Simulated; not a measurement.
# From PBEsol to G0W0: CF/CF (chair bilayer)

Aim: the quasiparticle gap of CF/CF (chair bilayer), starting from PBEsol.

Main program and level: unnamed code; PBEsol, then G0W0 on it, plane waves, PAW.

### 1. Set-up

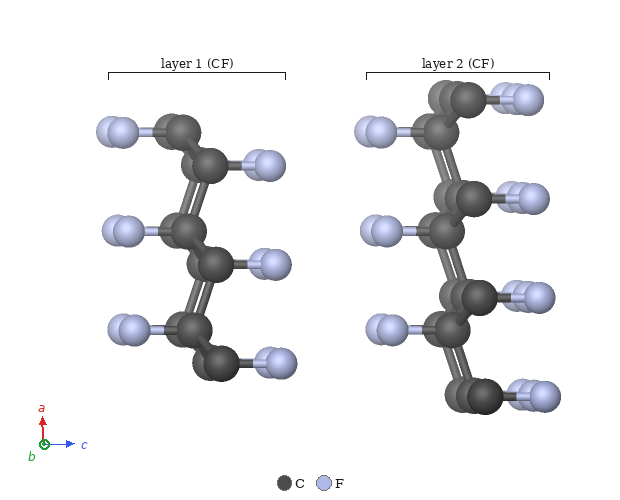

The cell as given, from the side, with the c axis across the page (carbon dark grey, fluorine light blue). 3×2×1 cells are drawn. Some periodic images of atoms are drawn too.

The cell holds 8 atoms: 4 C and 4 F. Its edges and angles: a = 2.610 Å, b = 2.610 Å, c = 45.600 Å, α = 90.0°, β = 90.0°, γ = 120.0°. Regions: layer 1 (CF), 4 atoms (2 C and 2 F); layer 2 (CF), 4 atoms (2 C and 2 F). Vacuum lies along c.

The start is a generated structure, not a measured one. The Coulomb interaction is cut off across the vacuum.

### 2. Relaxing the structure

A relaxation at this level of theory: leftover forces would pass straight into the levels.

This step: DFT, PBEsol-D3(BJ), plane waves, PAW; PAW set soft_1.

input.yaml reads:

```yaml
crystal:
  lattice:
    - [2.61, 0.0, 0.0]
    - [-1.305, 2.2603263039, 0.0]
    - [0.0, 0.0, 45.6]
  atoms:
    - { symbol: C, position: [0.3333333333, 0.6666666667, 0.4401315789] }
    - { symbol: C, position: [0.6666666667, 0.3333333333, 0.4291666667] }
    - { symbol: F, position: [0.3333333333, 0.6666666667, 0.4703947368] }
    - { symbol: F, position: [0.6666666667, 0.3333333333, 0.3989035087] }
    - { symbol: C, position: [0.0, 0.0, 0.5708333333] }
    - { symbol: C, position: [0.6666666667, 0.3333333333, 0.5598684211] }
    - { symbol: F, position: [0.0, 0.0, 0.6010964913] }
    - { symbol: F, position: [0.6666666667, 0.3333333333, 0.5296052632] }
  periodic: [true, true, false]
kpoints:
  mp_grid: { grid: [9, 9, 1] }
hamiltonian:
  xc: pbesol
  dispersion: d3bj
  pseudopotentials: { kind: paw, paw: { folder: soft_1 }, xc_functional: pbe }
scf:
  occupations: { method: fermi_dirac, width: 0.02 }
relax:
  f_tol: 0.01
  max_steps: 100
  cell: {}
output:
  write_density: true
  write_potential: true
  elf: true
  volumetric_format: npy
```

Started as:

```
> dft run input.yaml --threads 4 --pin off --max-ram 17510MiB --backend cpu --events-out ev --progress --plain --runs-dir out
```

Numbers of over 12 decimals in the logs are rounded to 6 here.

The program printed:

```text
Engine: dft, aarch64-unknown-linux-gnu
Pseudopotentials: kind: paw
Pseudopotential: C, paw, valence charge 4, recommended cutoff 420 eV (normal), soft_1/C.paw
Pseudopotential: F, paw, valence charge 7, recommended cutoff 420 eV (normal), soft_1/F.paw
Functional definition: PBEsol
  exchange = pbesol_x
  correlation = pbesol_c
Crystal: 8 atoms, lattice volume = 269.015 Å³
Basis set: ecut = 420 eV, 5391 PW (Γ), exchange–correlation on 36×36×640 points (8 copies of the dense FFT grid, shifted against one another)
Bands: 30, of which v1, the nominal top of the filled ones, is band 22 counted from 1 (21 counted from 0)
Symmetry: 6 space group operations
Space group: P3m1 (ITA 156), of the structure as read, at distance tolerance 6.5e-5 Å
k-points: 12 of 81 (time reversal used)
Non-local potential: C, projectors of the file, l = 0: 2, l = 1: 2, l = 2: 1
Non-local potential: F, projectors of the file, l = 0: 2, l = 1: 2, l = 2: 1
PAW form: soft (Blöchl's): semilocal exchange-correlation on the pseudo side does not see the compensation charge
PAW frozen core: C, regenerated for the run's functional, and the local potential with it (the file was generated under x = pbe(κ = 0.804, μ = 0.219515), c = pbe(β = 0.066725))
PAW frozen core: F, regenerated for the run's functional, and the local potential with it (the file was generated under x = pbe(κ = 0.804, μ = 0.219515), c = pbe(β = 0.066725))
PAW one-centre angular grid: C, 110 points (default); XC on 64 Gauss nodes
PAW one-centre angular grid: F, 110 points (default); XC on 64 Gauss nodes
Initial density: superposition of atomic densities (neutral atoms: chi_scale 0, normalization atom)
Initial wavefunctions: pseudopotential atomic-orbital guess
Functional: x = pbesol(κ = 0.804, μ = 0.123457), c = pbesol(β = 0.046)
SCF iter   1: F=—  HF=-4186.275125 eV  |F-HF|=—  |Δ(HF+E_count)|=         —  Δρ=6.16e-2  dr2=4.44e0  ethr=3.10e-3  ⟨swp⟩=11.6  Hψ=2498  notcnv=0
preconditioner: auto → Resta (q_TF=auto, 2.018 Å⁻¹)  ε∞=1.7  [insulator: Δε(μ)=3.477 eV  Ē_g=18.574 eV  σ=0.020 eV  W_gap=1.00  n_scr=28 (ndim 8)  ℏωp=15.0 eV  f_vac=0.738  D(μ)=0.00/eV (n_scr^D=0)  ε∞_Penn≈1.7  vacuum switching on, ρ_ref=2.5e-2 e/Å³]
SCF iter   2: F=—  HF=-4185.092944 eV  |F-HF|=—  |Δ(HF+E_count)|=    1.18e0  Δρ=2.92e-2  dr2=8.18e-1  ethr=3.10e-3  ⟨swp⟩=2.7  Hψ=818  notcnv=0  defer=38
SCF iter   3: F=—  HF=-4184.923792 eV  |F-HF|=—  |Δ(HF+E_count)|=   1.69e-1  Δρ=1.17e-2  dr2=2.21e-1  ethr=1.86e-3  ⟨swp⟩=3.6  Hψ=790  notcnv=0  defer=40
SCF iter   4: F=—  HF=-4184.878283 eV  |F-HF|=—  |Δ(HF+E_count)|=   4.55e-2  Δρ=1.46e-3  dr2=2.29e-3  ethr=5.02e-4  ⟨swp⟩=3.2  Hψ=797  notcnv=0  defer=40
SCF iter   5: F=—  HF=-4184.878221 eV  |F-HF|=—  |Δ(HF+E_count)|=   6.18e-5  Δρ=3.21e-4  dr2=1.77e-4  ethr=5.21e-6  ⟨swp⟩=3.8  Hψ=986  notcnv=0  defer=40
SCF iter   6: F=—  HF=-4184.878217 eV  |F-HF|=—  |Δ(HF+E_count)|=   4.55e-6  Δρ=1.83e-4  dr2=1.07e-4  ethr=4.02e-7  ⟨swp⟩=3.3  Hψ=726  notcnv=0  defer=40
SCF iter   7: F=—  HF=-4184.878201 eV  |F-HF|=—  |Δ(HF+E_count)|=   1.59e-5  Δρ=3.77e-5  dr2=1.50e-6  ethr=2.42e-7  ⟨swp⟩=2.7  Hψ=534  notcnv=0  defer=40
SCF iter   8: F=—  HF=-4184.878281 eV  |F-HF|=—  |Δ(HF+E_count)|=   8.03e-5  Δρ=1.14e-5  dr2=1.31e-7  ethr=3.41e-9  ⟨swp⟩=3.3  Hψ=791  notcnv=0  defer=40
SCF iter   9: F=-4184.878281 eV  HF=-4184.878281 eV  |F-HF|=2.95e-9  |Δ(HF+E_count)|=   9.25e-8  Δρ=3.24e-6  dr2=1.51e-8  ethr=2.27e-10  ⟨swp⟩=12.8  Hψ=3187  notcnv=0
SCF 1 converged in 9 iterations: F = -4184.878281 eV  dr2 = 1.51e-8
  greatest PAW one-centre occupation: 0.933 electrons in one spin orbital (limit 2), on the F atom at site 2 (counted from 0), in its partial waves of l = 0
relax step   1: F+E_penalty+E_count = -4184.87828108 eV  Δ(F+E_penalty+E_count) = +0.000e0 eV  max|allowed force component| = 7.385e-1 eV/Å  Δτ_max = 0.0000 Å  P = -6.776 N/m  Ω = 269.015 Å³  fix = [c, alpha, beta]  reactions: c -0.000 N/m  (9 SCF iters, dr2 threshold 1.00e-7 eV, accepted)
[... from here on, the SCF cycles and remarks between the steps are left out ...]
relax step   2: F+E_penalty+E_count = -4184.93335627 eV  Δ(F+E_penalty+E_count) = -5.508e-2 eV  max|allowed force component| = 2.572e-1 eV/Å  Δτ_max = 0.0316 Å  P = -3.026 N/m  Ω = 265.445 Å³  energy of the carried Pulay correction = +4.512e-3 eV  fix = [c, alpha, beta]  reactions: c -0.000 N/m  (6 SCF iters, dr2 threshold 8.00e-7 eV, accepted)
relax step   3: F+E_penalty+E_count = -4184.94661192 eV  Δ(F+E_penalty+E_count) = -1.326e-2 eV  max|allowed force component| = 1.768e-2 eV/Å  Δτ_max = 0.0253 Å  P = +0.578 N/m  Ω = 262.095 Å³  energy of the carried Pulay correction = +8.800e-3 eV  fix = [c, alpha, beta]  reactions: c +0.000 N/m  (7 SCF iters, dr2 threshold 8.00e-7 eV, accepted)
relax step   4: F+E_penalty+E_count = -4184.94614102 eV  Δ(F+E_penalty+E_count) = +4.709e-4 eV  max|allowed force component| = 1.322e-2 eV/Å  Δτ_max = 0.0052 Å  P = -0.016 N/m  Ω = 262.665 Å³  energy of the carried Pulay correction = +8.066e-3 eV  fix = [c, alpha, beta]  reactions: c -0.000 N/m  (6 SCF iters, dr2 threshold 2.26e-7 eV, accepted)
relax step   5: F+E_penalty+E_count = -4184.94618553 eV  Δ(F+E_penalty+E_count) = -4.451e-5 eV  max|allowed force component| = 3.607e-3 eV/Å  Δτ_max = 0.0023 Å  P = -0.001 N/m  Ω = 262.644 Å³  energy of the carried Pulay correction = +8.093e-3 eV  fix = [c, alpha, beta]  reactions: c -0.000 N/m  (6 SCF iters, dr2 threshold 1.09e-8 eV, accepted)
relax step   6: F+E_penalty+E_count = -4184.93952514 eV  Δ(F+E_penalty+E_count) = +6.660e-3 eV  max|allowed force component| = 3.265e-3 eV/Å  Δτ_max = 0.0000 Å  P = -0.306 N/m  Ω = 262.644 Å³  fix = [c, alpha, beta]  reactions: c -0.000 N/m  stress off target by 3.06e-1 N/m on what of the cell is left free  SCF on the basis re-selected at this cell (its energy is not comparable with the rows above)  (7 SCF iters)
relax step   7: F+E_penalty+E_count = -4184.93995125 eV  Δ(F+E_penalty+E_count) = -4.261e-4 eV  max|allowed force component| = 1.102e-2 eV/Å  Δτ_max = 0.0042 Å  P = +0.007 N/m  Ω = 262.353 Å³  energy of the carried Pulay correction = +3.646e-4 eV  fix = [c, alpha, beta]  reactions: c +0.000 N/m  (6 SCF iters, dr2 threshold 6.34e-8 eV, accepted)
relax step   8: F+E_penalty+E_count = -4184.93994851 eV  Δ(F+E_penalty+E_count) = +2.745e-6 eV  max|allowed force component| = 1.480e-4 eV/Å  Δτ_max = 0.0007 Å  P = +0.000 N/m  Ω = 262.358 Å³  energy of the carried Pulay correction = +3.586e-4 eV  fix = [c, alpha, beta]  reactions: c +0.000 N/m  (5 SCF iters, dr2 threshold 7.59e-9 eV, accepted)
relax step   9: F+E_penalty+E_count = -4184.93963318 eV  Δ(F+E_penalty+E_count) = +3.153e-4 eV  max|allowed force component| = 1.328e-4 eV/Å  Δτ_max = 0.0000 Å  P = -0.006 N/m  Ω = 262.358 Å³  fix = [c, alpha, beta]  reactions: c -0.000 N/m  stress off target by 5.75e-3 N/m on what of the cell is left free  SCF on the basis re-selected at this cell (its energy is not comparable with the rows above)  (5 SCF iters)
basis re-selected at this cell: Δ(F+E_penalty+E_count) = +3.153e-4 eV, ΔP = -0.006 N/m vs the last step (what re-selecting the basis moved, of the pressure what is left beyond the Pulay correction that the steps carried, after the strain that the cell walked since its last selection, with what the two solves' SCF thresholds leave and, on support functions, any second-order correction that the steps lacked; it is no m [...]
WARN: The output density's exchange-correlation potential varies sharply where the density is thin. Do not read a vacuum level from v_tot or v_xc, or from such a field of the output density. On a cell that repeats whose density bears no net charge and no dipole along the vacuum's axis use v_es (v_loc + v_h of the components); under efield.dipole_correction with no amplitude use v_es + v_field, which holds any externa [...]
SCF converged after 5 iterations
Free energy (F): -4184.939633 eV
Harris-Foulkes:  -4184.939633 eV  (|F-HF|=2.18e-10)
Internal energy: -4184.939633 eV  (E = F + TS)
E sigma→0 (E₀):  -4184.939633 eV
Fermi energy:    -6.080576 eV
--- Per-component energies (eV) ---
  E_band       = -766.015219
  E_kinetic    = 1138.645317
  E_local      = -236645.191807  (includes V_loc(G=0)·N_el)
  E_nonlocal   = 441.848136
  E_hartree    = 117618.978771
  E_xc         = -487.863642
  E_vxc        = -619.635307  (∫ρ·V_xc dr)
  E_paw        = -1174.958391  (= ΣΔE_a)
  E_vpaw       = -319.642572  (= ΣTr[D̂ρ^β])
  E_aug_tail   = 0.002750  (compensation charges beyond the density's cutoff)
  E_ewald      = 114923.731704
  E_disp       = -0.386644  (pairwise vdW)
  E_core_change = 0.254173  (= ΣΔE_core)
  E_smearing   = -0.000000  (= −TS)
  E_closure    = 0.000000  (closes the sum)
  Σ components = -4184.939633   (vs F -4184.939633, Δ=0.00e0)
--- Forces (eV/Å), atoms counted from 1 ---
  atom   1  C      0.00000000     0.00000000     0.00003064
  atom   2  C      0.00000000    -0.00000000     0.00000718
  atom   3  F      0.00000000    -0.00000000    -0.00002485
  atom   4  F     -0.00000000     0.00000000     0.00006751
  atom   5  C      0.00000000    -0.00000000     0.00001162
  atom   6  C      0.00000000     0.00000000     0.00007726
  atom   7  F     -0.00000000     0.00000000    -0.00013267
  atom   8  F      0.00000000    -0.00000000    -0.00003529
  max |Σ_I F_I| component: 1.39e-6 eV/Å
--- 2D stress c σ (N/m, compression-positive) ---
       -0.005746      -0.000000      -0.000000
       -0.000000      -0.005746       0.000000
       -0.000000       0.000000      -0.000000
  P = ½ c Tr σ = -0.0057 N/m
--- Band table (eV; the first three rows and the last of 12) ---
  k-point 0: bands = [... 18 lower, -7.5772, -7.5772, -7.5696, -7.5696, -4.6159, -4.3304, -0.1663, -0.1572, ... 4 higher]
  k-point 1: bands = [... 18 lower, -8.3585, -8.3509, -7.8683, -7.8576, -3.9999, -3.7224, -0.0807 (-0.0808°), -0.0513 (-0.0514°), ... 4 higher]
  k-point 2: bands = [... 18 lower, -9.7981, -9.7661, -8.4017, -8.3840, -3.0751, -2.8990, 0.1567 (0.1567°), 0.2926 (0.2927°), ... 4 higher]
  k-point 11: bands = [... 18 lower, -11.3862, -11.3441, -10.7232, -10.7220, 1.3839, 1.4111, 1.4153, 1.4447, ... 4 higher]
  ° read free of the cell's end (the report's vacuum.weakly_bound_levels)
--- Relaxed structure (7 steps of the walk, 7 accepted, 2 SCFs on fresh bases) ---
  F+E_penalty+E_count = -4184.93963318 eV   max|allowed force component| = 1.328e-4 eV/Å   (the final SCF, on the basis selected at the relaxed cell)
  cell:  # Å, volume = 262.3576 Å³
    - [2.577503, 0.0, 0]
    - [-1.288751, 2.232183, 0]
    - [0, 0, 45.6]
  atoms:
    - { symbol: C, position: [0.333333, 0.666667, 0.441096] }
    - { symbol: C, position: [0.666667, 0.333333, 0.430279] }
    - { symbol: F, position: [0.333333, 0.666667, 0.470991] }
    - { symbol: F, position: [0.666667, 0.333333, 0.400378] }
    - { symbol: C, position: [-2.5621499303471103e-17, -1.8503717076008903e-17, 0.569721] }
    - { symbol: C, position: [0.666667, 0.333333, 0.558904] }
    - { symbol: F, position: [-2.643119887502212e-17, -1.8503717076008893e-17, 0.599622] }
    - { symbol: F, position: [0.666667, 0.333333, 0.529009] }
```

Run time: 18 s. Hardware: 4 threads of Arm Neoverse V2, shared host; peak memory 0.56 GiB.

Step by step:

| step | energy less that of the first step (eV) | largest force component (eV/Å) | volume (Å³) |
| --- | --- | --- | --- |
| 1 | 0.0000 | 0.7385 | 269.01 |
| 2 | -0.0551 | 0.2572 | 265.44 |
| 3 | -0.0683 | 0.0177 | 262.09 |
| 4 | -0.0679 | 0.0132 | 262.67 |
| 5 | -0.0679 | 0.0036 | 262.64 |
| 6* | -0.0612 | 0.0033 | 262.64 |
| 7 | -0.0617 | 0.0110 | 262.35 |
| 8 | -0.0617 | 0.0001 | 262.36 |
| 9* | -0.0614 | 0.0001 | 262.36 |

Relaxation steps marked * repeat the geometry before them on a plane-wave basis chosen anew for their cell, so energy and pressure can jump there.

Forces are held to the 6 operations that the run works with; a distortion that breaks them can't arise in this run.

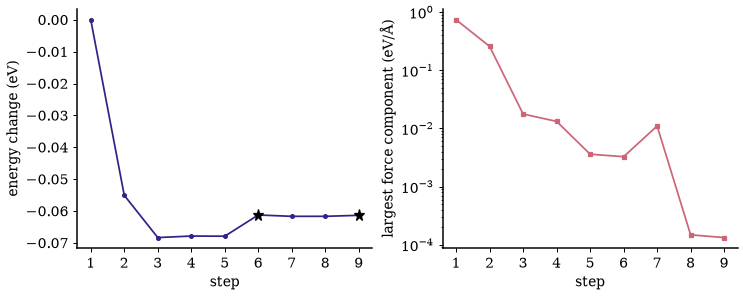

Energy and largest force along the relaxation. Stars mark steps on a basis chosen anew.

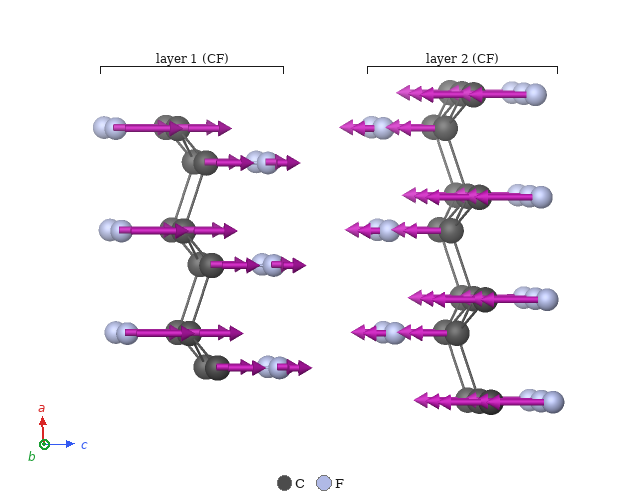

Displacements in the relaxation, exaggerated, measured against the changing cell; the longest in the cell stands for 0.07 Å. 3×2×1 cells are drawn. Some periodic images of atoms are drawn too.

| cell as run | before | after | change |
| --- | --- | --- | --- |
| a (Å) | 2.610 | 2.578 | -1.2 % |
| b (Å) | 2.610 | 2.578 | -1.2 % |

The atoms that moved most (Å, along periodic axes as changes of fractional coordinates times the final cell, across vacuum about the mean position):

| atom | dx | dy | dz | length |
| --- | --- | --- | --- | --- |
| F7 | 0.000 | 0.000 | -0.067 | 0.067 |
| F4 | 0.000 | 0.000 | 0.067 | 0.067 |
| C5 | 0.000 | 0.000 | -0.051 | 0.051 |
| C2 | 0.000 | 0.000 | 0.051 | 0.051 |
| C6 | 0.000 | 0.000 | -0.044 | 0.044 |
| C1 | 0.000 | 0.000 | 0.044 | 0.044 |
| F3 | 0.000 | 0.000 | 0.027 | 0.027 |
| F8 | 0.000 | 0.000 | -0.027 | 0.027 |

[end of part 1 of 2]

[Paths, hosts, dates, memory and timing lines, banners, echoed tables and standing remarks are left out of the program output.]

[Logs are printed without paths, hosts, clocks, repeated set-up lines and the standing remarks that a program may print on its own settings, such as how far it seeks lower states.]

[Runs of the session that timed out or met a known fault of the program may be left out.]

[Cells called generated may have been cut or substituted from an entry of the Crystallography Open Database or the Materials Project.]

[Hosts, paths, dates, database ids (printed as entryN), source tags and the programs' standing remarks are cut or masked in the printed files.]
